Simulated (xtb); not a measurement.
**Frequency calculation, with input and output: CHF$_{3}$S**

- system: CHF$_{3}$S
- method: GFN2-xTB (xtb 6.7.1 later snapshot)

The geometry was optimised with GFN2-xTB.

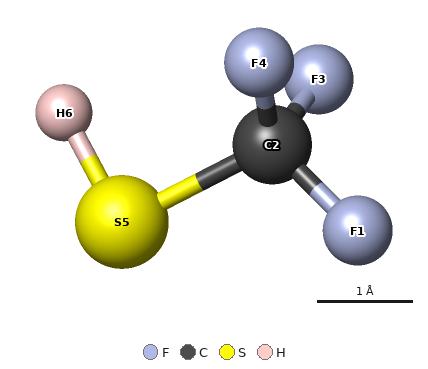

Figure 1. The structure (ball-and-stick view, seen at a tilt; atoms are numbered from 1 in the order of the input).

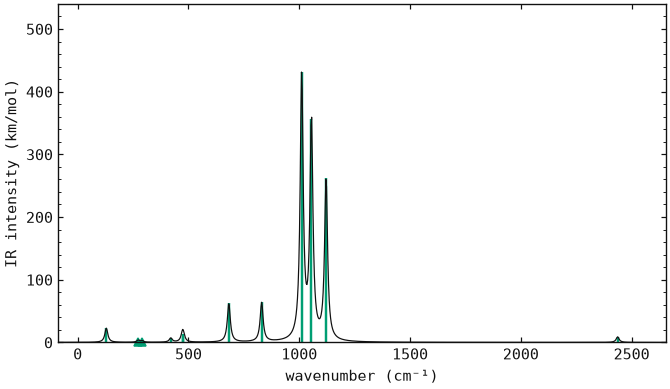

Figure 2. Harmonic infrared spectrum, unscaled: sticks (degenerate modes added up, dark ones marked on the axis) with a Lorentzian envelope of 16 cm⁻¹ full width, scaled to the tallest stick. 12 modes from 129 to 2437 cm⁻¹, none imaginary. The strongest line is at 1011 cm⁻¹ (431 km/mol). All modes, in cm⁻¹ (km/mol): 129 (23), 273 (3.2), 291 (2.3), 420 (6.8), 473 (12.7), 477 (9.1), 682 (63), 830 (64), 1011 (431), 1055 (356), 1121 (263), 2437 (9.1).

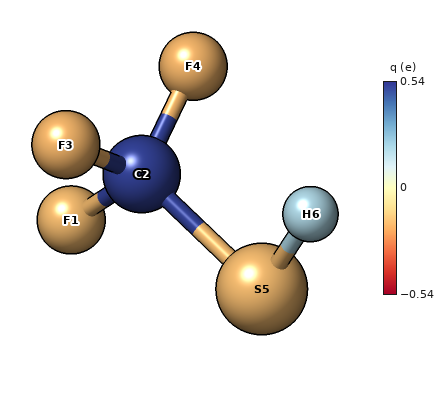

Figure 3. Mulliken charges, as the colour of each atom (ball-and-stick view, seen at an oblique angle; atoms are numbered from 1 in the order of the input). By element: F −0.18 to −0.17, C +0.51, S −0.17 and H +0.20 e.

The input and output of the run follow.

### Input (geom.xyz)
```
6
start
F      0.55973000    -0.93268600     1.29344900
C      0.13126600    -0.40032300     0.16063100
F     -0.98124600    -1.03984900    -0.20347800
F      1.04174500    -0.64487000    -0.78301800
S     -0.15745200     1.39157200     0.37403000
H     -0.55204200     1.56215600    -0.88781500
```

Launched with:
```bash
xtb geom.xyz --raman --hess --ptb -c 0 -u 0 > run.log
```

### Output
```
* xtb version 6.7.1
   ID    Z sym.   atoms
    1    9 F      1, 3, 4
    2    6 C      2
    3   16 S      5
    4    1 H      6

           -------------------------------------------------
          |                Calculation Setup                |
           -------------------------------------------------

          program call               : xtb geom.xyz --raman --hess --ptb -c 0 -u 0
          coordinate file            : geom.xyz
          omp threads                :                     1

           -------------------------------------------------
          |                 G F N 2 - x T B                 |
           -------------------------------------------------

      * Hamiltonian:
        H0-scaling (s, p, d)           1.850000    2.230000    2.230000
        zeta-weighting                 0.500000
      * Dispersion:
        s8                             2.700000
        a1                             0.520000
        a2                             5.000000
        s9                             5.000000
      * Repulsion:
        kExp                           1.500000    1.000000
        rExp                           1.000000
      * Coulomb:
        alpha                          2.000000
        third order                    shell-resolved
        anisotropic                    true
        a3                             3.000000
        a5                             4.000000
        cn-shift                       1.200000
        cn-exp                         4.000000
        max-rad                        5.000000

          ...................................................
          :                      SETUP                      :
          :.................................................:
          :  # basis functions                  27          :
          :  # atomic orbitals                  26          :
          :  # shells                           12          :
          :  # electrons                        32          :
          :  max. iterations                   250          :
          :  Hamiltonian                  GFN2-xTB          :
          :  restarted?                      false          :
          :  GBSA solvation                  false          :
          :  PC potential                    false          :
          :  electronic temp.          300.0000000     K    :
          :  accuracy                    1.0000000          :
          :  -> integral cutoff          0.2500000E+02      :
          :  -> integral neglect         0.1000000E-07      :
          :  -> SCF convergence          0.1000000E-05 Eh   :
          :  -> wf. convergence          0.1000000E-03 e    :
          :  Broyden damping             0.4000000          :
          :  net charge                          0          :
          :  unpaired electrons                  0          :
          ...................................................

 iter      E             dE          RMSdq      gap      omega  full diag
   1    -20.0645222 -0.200645E+02  0.638E+00    5.53       0.0  T
   2    -20.1274827 -0.629604E-01  0.443E+00    4.72       1.0  T
   3    -20.1331339 -0.565121E-02  0.181E+00    4.67       1.0  T
   4    -20.1340730 -0.939079E-03  0.436E-01    4.48       1.0  T
   5    -20.1341014 -0.283999E-04  0.112E-01    4.50       1.0  T
   6    -20.1341032 -0.183483E-05  0.456E-02    4.50       1.0  T
   7    -20.1341047 -0.145811E-05  0.126E-02    4.50       3.2  T
   8    -20.1341047 -0.264925E-07  0.154E-03    4.50      26.5  T
   9    -20.1341047 -0.209695E-08  0.710E-04    4.50      57.5  T
  10    -20.1341047 -0.115920E-08  0.196E-04    4.50     208.2  T

   *** convergence criteria satisfied after 10 iterations ***

         #    Occupation            Energy/Eh            Energy/eV
      -------------------------------------------------------------
         1        2.0000           -0.9129353             -24.8422
       ...           ...                  ...                  ...
        10        2.0000           -0.5776285             -15.7181
        11        2.0000           -0.5646423             -15.3647
        12        2.0000           -0.5642449             -15.3539
        13        2.0000           -0.5634055             -15.3310
        14        2.0000           -0.5403982             -14.7050
        15        2.0000           -0.5161386             -14.0448
        16        2.0000           -0.4372594             -11.8984 (HOMO)
        17                         -0.2717855              -7.3957 (LUMO)
        18                         -0.1743474              -4.7442
        19                         -0.0870783              -2.3695
        20                         -0.0815415              -2.2189
        21                         -0.0546094              -1.4860
       ...                                ...                  ...
        26                          0.4691259              12.7656
      -------------------------------------------------------------
                  HL-Gap            0.1654740 Eh            4.5028 eV
             Fermi-level           -0.3545224 Eh           -9.6470 eV

 SCC (total)                   0 d,  0 h,  0 min,  0.004 sec
 SCC setup                      ...        0 min,  0.000 sec (  1.869%)
 Dispersion                     ...        0 min,  0.000 sec (  0.681%)
 classical contributions        ...        0 min,  0.000 sec (  0.172%)
 integral evaluation            ...        0 min,  0.001 sec ( 14.521%)
 iterations                     ...        0 min,  0.002 sec ( 55.772%)
 molecular gradient             ...        0 min,  0.001 sec ( 23.623%)
 printout                       ...        0 min,  0.000 sec (  2.971%)

         :::::::::::::::::::::::::::::::::::::::::::::::::::::
         ::                     SUMMARY                     ::
         :::::::::::::::::::::::::::::::::::::::::::::::::::::
         :: total energy             -20.083148085303 Eh    ::
         :: gradient norm              0.000029384155 Eh/a0 ::
         :: HOMO-LUMO gap              4.502775637577 eV    ::
         ::.................................................::
         :: SCC energy               -20.134104408090 Eh    ::
         :: -> isotropic ES            0.043662017047 Eh    ::
         :: -> anisotropic ES          0.004373725896 Eh    ::
         :: -> anisotropic XC         -0.015296605460 Eh    ::
         :: -> dispersion             -0.002804337255 Eh    ::
         :: repulsion energy           0.050956322787 Eh    ::
         :: add. restraining           0.000000000000 Eh    ::
         :: total charge              -0.000000000000 e     ::
         :::::::::::::::::::::::::::::::::::::::::::::::::::::

           -------------------------------------------------
          |                Numerical Hessian                |
           -------------------------------------------------
step length          :   0.00500
SCC accuracy         :   0.30000
Hessian scale factor :   1.00000
frozen atoms in %    :   0.00000    0
RMS gradient         :   0.00003
estimated CPU  time      0.00 min
Hessian matrix computed using GFN2-xTB.

           -------------------------------------------------
          |                      P T B                      |
           -------------------------------------------------

                              @@@ @

Calculating vibrational intensities using PTB ...
estimated CPU  time      0.01 min
... done.

writing file <hessian>, containing the non-mass-weighted Hessian matrix in atomic units (Eₕ/Bohr²).

 projected vibrational frequencies (cm⁻¹)
eigval :       -0.00    -0.00    -0.00     0.00     0.00     0.00
eigval :      129.25   273.40   291.04   420.14   473.09   476.63
eigval :      682.10   830.23  1010.89  1054.89  1120.98  2436.90
           -------------------------------------------------
          |                Property Printout                |
           -------------------------------------------------

    * Orbital Energies and Occupations

         #    Occupation            Energy/Eh            Energy/eV
      -------------------------------------------------------------
         1        2.0000           -0.9129348             -24.8422
       ...           ...                  ...                  ...
         4        2.0000           -0.7811909             -21.2573
         5        2.0000           -0.6901655             -18.7804
         6        2.0000           -0.6527193             -17.7614
         7        2.0000           -0.6526676             -17.7600
         8        2.0000           -0.6450706             -17.5533
         9        2.0000           -0.5779055             -15.7256
        10        2.0000           -0.5776277             -15.7180
        11        2.0000           -0.5646419             -15.3647
        12        2.0000           -0.5642446             -15.3539
        13        2.0000           -0.5634045             -15.3310
        14        2.0000           -0.5403986             -14.7050
        15        2.0000           -0.5161386             -14.0448
        16        2.0000           -0.4372601             -11.8985 (HOMO)
        17                         -0.2717859              -7.3957 (LUMO)
        18                         -0.1743476              -4.7442
        19                         -0.0870785              -2.3695
        20                         -0.0815419              -2.2189
        21                         -0.0546095              -1.4860
        22                          0.0962856               2.6201
        23                          0.1061790               2.8893
        24                          0.1158791               3.1532
        25                          0.1564746               4.2579
        26                          0.4691257              12.7656
      -------------------------------------------------------------
                  HL-Gap            0.1654742 Eh            4.5028 eV
             Fermi-level           -0.3545230 Eh           -9.6471 eV

     #   Z          covCN         q      C6AA      α(0)
     1   9          0.815    -0.170    10.930     3.906
     2   6          3.321     0.511    17.166     6.594
     3   9          0.808    -0.184    11.067     3.930
     4   9          0.808    -0.184    11.067     3.930
     5  16          1.952    -0.171   148.274    20.495
     6   1          0.923     0.198     1.111     1.648

 Mol. C6AA /au·bohr⁶  :        729.307504
Molecule has the following symmetry elements: (sigma)
It seems to be the Cs point group
 Mol. C8AA /au·bohr⁸  :      22730.320757
 Mol. α(0) /au        :         40.502248

Wiberg/Mayer (AO) data.
largest (>0.10) Wiberg bond orders for each atom

 ---------------------------------------------------------------------------
     #   Z sym  total        # sym  WBO       # sym  WBO       # sym  WBO
 ---------------------------------------------------------------------------
     1   9      1.123 --     2      0.985
     2   6      3.852 --     1      0.985     4      0.966     3      0.966
                             5      0.930
     3   9      1.107 --     2      0.966
     4   9      1.107 --     2      0.966
     5  16      2.020 --     6      0.949     2      0.930
     6   1      0.961 --     5      0.949
 ---------------------------------------------------------------------------

Topologies differ in total number of bonds
Writing topology from bond orders to xtbtopo.mol

molecular dipole:
                 x           y           z       tot (Debye)
 q only:       -0.230       0.633      -0.371
   full:       -0.236       0.511      -0.477       1.875
molecular quadrupole (traceless):
                xx          xy          yy          xz          yz          zz
 q only:       -0.500      -0.723       0.439       0.576      -1.725       0.061
  q+dip:       -0.267      -0.766      -0.139       0.750      -2.380       0.405
   full:       -0.789      -0.965       0.166       1.005      -2.433       0.623

           -------------------------------------------------
          |               Frequency Printout                |
           -------------------------------------------------
 projected vibrational frequencies (cm⁻¹)
eigval :       -0.00    -0.00    -0.00     0.00     0.00     0.00
eigval :      129.25   273.40   291.04   420.14   473.09   476.63
eigval :      682.10   830.23  1010.89  1054.89  1120.98  2436.90
 reduced masses (amu)
    1:     15.31    2:     16.34    3:     16.82    4:     17.53    5:     16.05    6:     14.67
    7:      1.07    8:     10.93    9:     15.29   10:     16.86   11:     12.75   12:     17.89
   13:     15.49   14:      1.19   15:     12.07   16:     13.38   17:      9.35   18:      1.04
 IR intensities (km·mol⁻¹)
    1:      0.26    2:      0.19    3:      0.08    4:      0.03    5:      0.22    6:      0.49
    7:     23.12    8:      3.24    9:      2.33   10:      6.80   11:     12.72   12:      9.13
   13:     63.40   14:     63.81   15:    431.27   16:    355.88   17:    262.60   18:      9.06
 Raman intensities (Ä⁴*amu⁻¹)
    1:      0.11    2:      0.13    3:      0.09    4:      0.01    5:      0.08    6:      0.11
    7:     11.14    8:      0.19    9:      1.13   10:      3.98   11:      0.64   12:      0.94
   13:      6.15   14:     12.01   15:      2.14   16:      0.51   17:      1.31   18:     79.54
 output can be read by thermo (or use thermo option).
 writing <g98.out> molden fake output.
 recommended (thermochemical) frequency scaling factor: 1.0
           -------------------------------------------------
          |             Thermodynamic Functions             |
           -------------------------------------------------

cs  symmetry found (for desy threshold:  0.10E+00) used in thermo

          ...................................................
          :                      SETUP                      :
          :.................................................:
          :  # frequencies                          12      :
          :  # imaginary freq.                       0      :
          :  linear?                             false      :
          :  only rotor calc.                    false      :
          :  symmetry                               cs      :
          :  rotational number                       1      :
          :  scaling factor                  1.0000000      :
          :  rotor cutoff                   50.0000000 cm⁻¹ :
          :  imag. cutoff                  -20.0000000 cm⁻¹ :
          :.................................................:

    mode    ω/cm⁻¹     T·S(HO)/kcal·mol⁻¹    T·S(FR)/kcal·mol⁻¹   T·S(vib)
   ------------------------------------------------------------------------
       1    129.25    -0.88169 ( 97.81%)    -0.77492 (  2.19%)    -0.87935
       2    273.40    -0.46948 ( 99.89%)    -0.55313 (  0.11%)    -0.46957
       3    291.04    -0.43765 ( 99.91%)    -0.53461 (  0.09%)    -0.43774
   ------------------------------------------------------------------------

   temp. (K)  partition function   enthalpy   heat capacity  entropy
                                   cal/mol     cal/K/mol   cal/K/mol   J/K/mol
 298.15  VIB   5.99                 1644.986     11.770      9.066
         ROT  0.114E+06              888.727      2.981     26.121
         INT  0.683E+06             2533.714     14.751     35.188
         TR   0.316E+26             1481.212      4.968     39.779
         TOT                        4014.9260    19.7189    74.9670   313.6619

       T/K    H(0)-H(T)+PV         H(T)/Eh          T*S/Eh         G(T)/Eh
   ------------------------------------------------------------------------
    298.15    0.639819E-02    0.273563E-01    0.356192E-01   -0.826298E-02
   ------------------------------------------------------------------------

         :::::::::::::::::::::::::::::::::::::::::::::::::::::
         ::                  THERMODYNAMIC                  ::
         :::::::::::::::::::::::::::::::::::::::::::::::::::::
         :: total free energy         -20.091411065505 Eh   ::
         ::.................................................::
         :: total energy              -20.083148085321 Eh   ::
         :: zero point energy           0.020958061772 Eh   ::
         :: G(RRHO) w/o ZPVE           -0.029221041955 Eh   ::
         :: G(RRHO) contrib.           -0.008262980184 Eh   ::
         :::::::::::::::::::::::::::::::::::::::::::::::::::::

           -------------------------------------------------
          | TOTAL ENERGY              -20.083148085321 Eh   |
          | TOTAL ENTHALPY            -20.055791831677 Eh   |
          | TOTAL FREE ENERGY         -20.091411065505 Eh   |
          | GRADIENT NORM               0.000030790089 Eh/α |
          | HOMO-LUMO GAP               4.502781019193 eV   |
           -------------------------------------------------

------------------------------------------------------------------------
------------------------------------------------------------------------
 total:
 *  cpu-time:     0 d,  0 h,  0 min,  0.809 sec
 * ratio c/w:     1.000 speedup
 SCF:
 *  cpu-time:     0 d,  0 h,  0 min,  0.004 sec
 * ratio c/w:     1.000 speedup
 analytical hessian:
 *  cpu-time:     0 d,  0 h,  0 min,  0.797 sec
 * ratio c/w:     1.000 speedup
```

### File vibspectrum
```
$vibrational spectrum
#  mode     symmetry     wave number   IR intensity   Raman activity   Raman scatt. cross-section   selection rules
#                           (cm⁻¹)      (km*mol⁻¹)      (Å⁴*amu⁻¹)             (Å²*sr⁻¹)              IR     RAMAN
     1                      -0.00         0.00000         0.00000             0.00000E+00              -       -
     2                      -0.00         0.00000         0.00000             0.00000E+00              -       -
     3                      -0.00         0.00000         0.00000             0.00000E+00              -       -
     4                       0.00         0.00000         0.00000             0.00000E+00              -       -
     5                       0.00         0.00000         0.00000             0.00000E+00              -       -
     6                       0.00         0.00000         0.00000             0.00000E+00              -       -
     7        a            129.25        23.11685        11.14398             0.15070E-12             YES     YES
     8        a            273.40         3.24392         0.19112             0.75098E-15             YES     YES
     9        a            291.04         2.33482         1.13421             0.40505E-14             YES     YES
    10        a            420.14         6.80057         3.98106             0.83292E-14             YES     YES
    11        a            473.09        12.72168         0.63619             0.11303E-14             YES     YES
    12        a            476.63         9.13239         0.93670             0.16474E-14             YES     YES
    13        a            682.10        63.40384         6.14646             0.67579E-14             YES     YES
    14        a            830.23        63.80987        12.01196             0.10308E-13             YES     YES
    15        a           1010.89       431.26506         2.14097             0.14357E-14             YES     YES
    16        a           1054.89       355.88088         0.51164             0.32519E-15             YES     YES
    17        a           1120.98       262.60046         1.31226             0.77234E-15             YES     YES
    18        a           2436.90         9.06174        79.54060             0.15910E-13             YES     YES
$end
```

### Standard error
```
normal termination of xtb
```

### Summary

| quantity | value |
| --- | --- |
| outcome | converged |
| electrons treated | 32 |
| total energy | −20.083148 hartree |
| dispersion energy | −0.002804 hartree |
| basis functions | 27 |
| HOMO | −11.90 eV |
| LUMO | −7.40 eV |
| zero-point energy | 0.020958 hartree |
| dipole moment | 1.88 D |
| wavenumbers, lowest and highest | 129 and 2437 cm⁻¹ |
| hardware | 1 thread of Arm Neoverse V1, 24 GiB of memory available, shared host |
| wall time | 0.82 s |
| peak memory | 0.076 GiB |
